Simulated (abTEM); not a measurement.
# Atom columns of MgH₂ along [001]: a STEM simulation

MgH₂ in the tetragonal space group P4₂/mnm; a = 4.537 Å and c = 2.993 Å. Multislice simulation (abTEM) with 300 keV electrons focused to a probe of 25 mrad half-angle, through 36 Å of crystal along [001], averaged over 2 snapshots of vibrating atoms. The potential is that of free atoms plus the change by bonding from a PBE density from GPAW (a 550 eV cutoff and 5 × 5 × 8 k-points). The annular bright-field detector collects from 12 to 25 mrad. Symbols in the lower left quarter mark the atom columns.

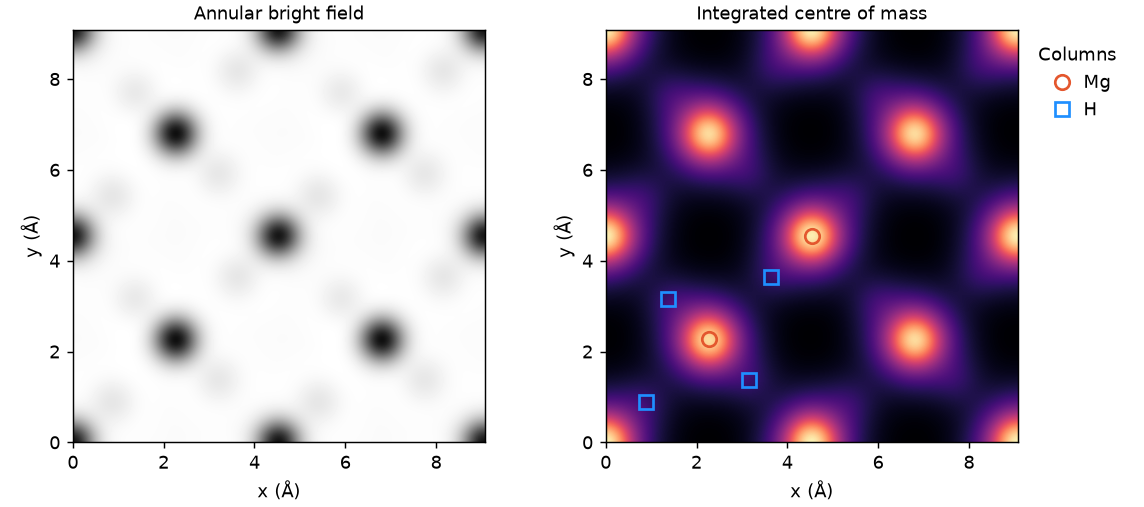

In the annular bright field atoms are dark: the Mg column lies about 18 % under the open gap. H hardly shows in this way. The integrated centre-of-mass signal is built from the deflection of the beam and is bright on the atoms; here the Mg column is the brightest and H the faintest of the columns.

Cost of the run (abTEM, STEM image, MgH2): 84 s of wall time on 1 thread of Arm Neoverse V2, shared host.
